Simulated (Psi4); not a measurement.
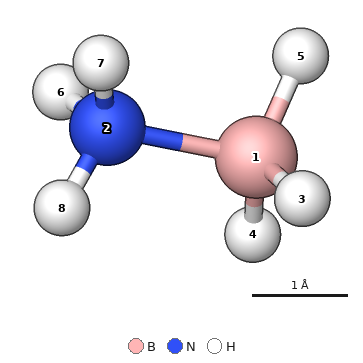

Fig. 1: The input geometry (ball-and-stick view, seen at a tilt; atoms are numbered from 1 in the order of the input).

## Property calculation, with input and output: BNH6 (part 1 of 2)

BNH6, computed with M06-2X/4ZaPa-NR, RKS (Psi4 1.11).

The geometry comes from this level: PBE0-D4/def2-TZVP.

**What the program printed**
```
Psi4 1.11 release

   => Loading Basis Set <=

    Name: 4ZAPA-NR
    Role: ORBITAL
    Keyword: BASIS

         ---------------------------------------------------------
                                   SCF
                              RKS Reference
                        1 Threads,   1525 MiB Core
         ---------------------------------------------------------

  ==> Geometry <==

    Molecular point group: c1
    Full point group: C1

    Geometry (in Bohr), charge = 0, multiplicity = 1:

       Center              X                  Y                   Z               Mass
    ------------   -----------------  -----------------  -----------------  -----------------
         B           -0.414021217365     0.526533364388    -1.568557854352    11.009305360000
         N            0.337711832635    -0.429479075612     1.279448395648    14.003074004430
         H           -0.200293187365    -1.323886455612    -2.901948604352     1.007825032230
         H           -2.570765637365     1.280345114388    -1.401884004352     1.007825032230
         H            1.089633862635     2.181555504388    -2.065555824352     1.007825032230
         H            0.213556832635     1.010681204388     2.539895715648     1.007825032230
         H            2.133140632635    -1.102599525612     1.324045925648     1.007825032230
         H           -0.834863227365    -1.830522025612     1.862995815648     1.007825032230

  Running in c1 symmetry.

  Rotational constants: A =      2.46006  B =      0.59897  C =      0.59896 [cm^-1]
  Rotational constants: A =  73750.85617  B =  17956.54549  C =  17956.43346 [MHz]
  Nuclear repulsion =   40.754562780604559

  Charge       = 0
  Multiplicity = 1
  Electrons    = 18
  Nalpha       = 9
  Nbeta        = 9

  ==> Algorithm <==

  SCF Algorithm Type is DF.
  DIIS enabled.
  MOM disabled.
  Fractional occupation disabled.
  Guess Type is SAD.
  Energy threshold   = 1.00e-06
  Density threshold  = 1.00e-06
  Integral threshold = 1.00e-12

  ==> Primary Basis <==

  Basis Set: 4ZAPA-NR
    Blend: 4ZAPA-NR
    Number of shells: 123
    Number of basis functions: 385
    Number of Cartesian functions: 459
    Spherical Harmonics?: true
    Max angular momentum: 4

  ==> DFT Potential <==

   => LibXC <=

    Version 7.1.2

   => Composite Functional: M06-2X <=

    Deriv               =              1
    GGA                 =           TRUE
    Meta                =           TRUE

    Exchange Hybrid     =           TRUE
    MP2 Hybrid          =          FALSE

   => Exchange Functionals <=

    1.0000   XC_HYB_MGGA_X_M06_2X

   => Exact (HF) Exchange <=

    0.5400               HF

   => Correlation Functionals <=

    1.0000   XC_MGGA_C_M06_2X

   => LibXC Density Thresholds  <==

    XC_MGGA_C_M06_2X:  1.00E-12
    XC_HYB_MGGA_X_M06_2X:  1.00E-15

   => Molecular Quadrature <=

    Radial Scheme          =       TREUTLER
    Pruning Scheme         =           NONE
    Nuclear Scheme         =       TREUTLER

    Blocking Scheme        =         OCTREE
    BS radius alpha        =              1
    Pruning alpha          =              1
    Radial Points          =             99
    Spherical Points       =            590
    Total Points           =         446795
    Total Blocks           =           3227
    Max Points             =            256
    Max Functions          =            385
    Weights Tolerance      =       1.00E-15

   => Loading Basis Set <=

    Name: (4ZAPA-NR AUX)
    Role: JKFIT
    Keyword: DF_BASIS_SCF

  ==> Integral Setup <==

  ==> DiskDFJK: Density-Fitted J/K Matrices <==

    J tasked:                  Yes
    K tasked:                  Yes
    wK tasked:                  No
    Integrals threads:           1
    Memory [MiB]:              646
    Algorithm:                Disk
    Integral Cache:           NONE
    Schwarz Cutoff:          1E-12
    Fitting Condition:       1E-10

   => Auxiliary Basis Set <=

  Basis Set: (4ZAPA-NR AUX)
    Blend: AUG-CC-PV5Z-JKFIT
    Number of shells: 216
    Number of basis functions: 1104
    Number of Cartesian functions: 1644
    Spherical Harmonics?: true
    Max angular momentum: 6

  Cached 4.4% of DFT collocation blocks in 0.506 [GiB].

  Minimum eigenvalue in the overlap matrix is 2.3988466847E-06.
  Reciprocal condition number of the overlap matrix is 1.2072354007E-07.
    Using symmetric orthogonalization.

  ==> Pre-Iterations <==

  SCF Guess: Superposition of Atomic Densities via on-the-fly atomic UHF (no occupation information).

   -------------------------
    Irrep   Nso     Nmo
   -------------------------
     A        385     385
   -------------------------
    Total     385     385
   -------------------------

  ==> Iterations <==

                           Total Energy        Delta E     RMS |[F,P]|

   @DF-RKS iter SAD:   -82.61942682470246   -8.26194e+01   0.00000e+00
   @DF-RKS iter   1:   -82.96738179569496   -3.47955e-01   1.82516e-03 DIIS/ADIIS
   @DF-RKS iter   2:   -83.02693648162862   -5.95547e-02   1.62807e-03 DIIS/ADIIS
   @DF-RKS iter   3:   -83.20429273411521   -1.77356e-01   1.92978e-04 DIIS/ADIIS
   @DF-RKS iter   4:   -83.20642751815224   -2.13478e-03   6.29660e-05 DIIS
   @DF-RKS iter   5:   -83.20671431254277   -2.86794e-04   9.16476e-06 DIIS
   @DF-RKS iter   6:   -83.20672070886776   -6.39632e-06   1.78704e-06 DIIS
   @DF-RKS iter   7:   -83.20672093117125   -2.22303e-07   2.38420e-07 DIIS
  Energy and wave function converged.

  ==> Post-Iterations <==

   Electrons on quadrature grid:
      Ntotal   =   17.9999968173 ; deviation = -3.183e-06

    Orbital Energies [Eh]
    ---------------------

    Doubly Occupied:

       1A    -14.822817     2A     -6.967193     3A     -1.058478
       4A     -0.625262     5A     -0.625230     6A     -0.595377
       7A     -0.423170     8A     -0.335016     9A     -0.335000

    Virtual:

      10A     -0.027155    11A      0.003104    12A      0.003104
      13A      0.012221    14A      0.025355    15A      0.027465
      16A      0.027466    17A      0.038423    18A      0.043221
      19A      0.043222    20A      0.044258    21A      0.044258
      22A      0.059616    23A      0.072264    24A      0.072265
      25A      0.082081    26A      0.096220    27A      0.096221
      28A      0.120187    29A      0.139700    30A      0.141142
      31A      0.141145    32A      0.154146    33A      0.154148
      34A      0.155977    35A      0.171658    36A      0.171660
      37A      0.184290    38A      0.193379    39A      0.193390
      40A      0.225252    41A      0.235605    42A      0.255215
      43A      0.255217    44A      0.273639    45A      0.282308
      46A      0.282311    47A      0.286511    48A      0.313944
      49A      0.313948    50A      0.317641    51A      0.331137
      52A      0.331145    53A      0.336612    54A      0.348340
      55A      0.359343    56A      0.359349    57A      0.383215
      58A      0.385608    59A      0.385618    60A      0.393162
      61A      0.393164    62A      0.398931    63A      0.398934
      64A      0.416469    65A      0.438406    66A      0.446257
      67A      0.446266    68A      0.502536    69A      0.519275
      70A      0.519281    71A      0.524462    72A      0.606838
      73A      0.611157    74A      0.624950    75A      0.628489
      76A      0.628491    77A      0.636575    78A      0.636584
      79A      0.666332    80A      0.666335    81A      0.702319
      82A      0.705856    83A      0.705861    84A      0.734920
      85A      0.742769    86A      0.742769    87A      0.756565
      88A      0.792390    89A      0.813614    90A      0.813623
      91A      0.825106    92A      0.833575    93A      0.833578
      94A      0.871860    95A      0.887830    96A      0.887833
      97A      0.922583    98A      0.922584    99A      0.956570
     100A      0.968146   101A      0.970101   102A      0.970107
     103A      0.974027   104A      0.990258   105A      0.990266
     106A      1.018869   107A      1.018875   108A      1.031204
     109A      1.031208   110A      1.059022   111A      1.059031
     112A      1.068148   113A      1.080869   114A      1.159167
     115A      1.159183   116A      1.163558   117A      1.183683
     118A      1.183691   119A      1.202139   120A      1.211576
     121A      1.211586   122A      1.251398   123A      1.251433
     124A      1.271617   125A      1.289134   126A      1.302664
     127A      1.311725   128A      1.311739   129A      1.334953
     130A      1.334964   131A      1.341291   132A      1.375061
     133A      1.396050   134A      1.396059   135A      1.405695
     136A      1.446373   137A      1.463628   138A      1.463642
     139A      1.503549   140A      1.570000   141A      1.570008
     142A      1.577348   143A      1.590368   144A      1.590383
     145A      1.617756   146A      1.663546   147A      1.663568
     148A      1.687748   149A      1.750783   150A      1.750791
     151A      1.798898   152A      1.830330   153A      1.830347
     154A      1.869331   155A      1.897774   156A      1.897775
     157A      1.927186   158A      1.991933   159A      1.991954
     160A      2.085054   161A      2.085072   162A      2.109260
     163A      2.109275   164A      2.146840   165A      2.188324
     166A      2.238878   167A      2.257212   168A      2.257227
     169A      2.278096   170A      2.329757   171A      2.329765
     172A      2.430351   173A      2.488137   174A      2.488150
     175A      2.584950   176A      2.584958   177A      2.637709
     178A      2.729890   179A      2.736856   180A      2.736885
     181A      2.805422   182A      2.806736   183A      2.806741
     184A      2.857066   185A      2.857084   186A      2.876304
     187A      2.876733   188A      2.876754   189A      2.948993
     190A      2.976530   191A      2.976549   192A      2.989436
     193A      3.020793   194A      3.020824   195A      3.026308
     196A      3.049856   197A      3.078936   198A      3.089485
     199A      3.089497   200A      3.109551   201A      3.183674
     202A      3.183699   203A      3.197673   204A      3.197678
     205A      3.241101   206A      3.241174   207A      3.244486
     208A      3.294922   209A      3.333236   210A      3.333281
     211A      3.359099   212A      3.445115   213A      3.445134
     214A      3.529839   215A      3.583785   216A      3.583799
     217A      3.585281   218A      3.597008   219A      3.597049
     220A      3.608707   221A      3.652845   222A      3.652885
     223A      3.672572   224A      3.751707   225A      3.751737
     226A      3.764135   227A      3.783019   228A      3.940338
     229A      3.940357   230A      4.031009   231A      4.031044
     232A      4.190612   233A      4.215393   234A      4.245371
     235A      4.359041   236A      4.359095   237A      4.376474
     238A      4.430788   239A      4.433423   240A      4.433502
     241A      4.464482   242A      4.464542   243A      4.527077
     244A      4.527106   245A      4.620318   246A      4.620360
     247A      4.652322   248A      4.699982   249A      4.699992
     250A      4.854537   251A      4.854567   252A      4.870066
     253A      4.948081   254A      4.948107   255A      5.077737
     256A      5.090679   257A      5.143119   258A      5.143122
     259A      5.251384   260A      5.579514   261A      5.763357
     262A      5.763378   263A      5.784469   264A      5.863207
     265A      5.879206   266A      5.879243   267A      5.897911
     268A      5.897966   269A      6.003235   270A      6.045478
     271A      6.045581   272A      6.085365   273A      6.242893
     274A      6.242952   275A      6.356191   276A      6.356321
     277A      6.386986   278A      6.480526   279A      6.494057
     280A      6.494140   281A      6.500880   282A      6.676692
     283A      6.676714   284A      6.754535   285A      6.931761
     286A      6.931871   287A      7.241646   288A      7.265624
     289A      7.270575   290A      7.270642   291A      7.343847
     292A      7.357503   293A      7.357598   294A      7.479143
```

The Psi4 run behind this (8 atoms in its input) took 3.7 min (wall time) on one thread of Intel Xeon Platinum 8488C (Sapphire Rapids). Launch command: `psi4 -n 1 bh6n.in bh6n.out`. The host was shared with other jobs.
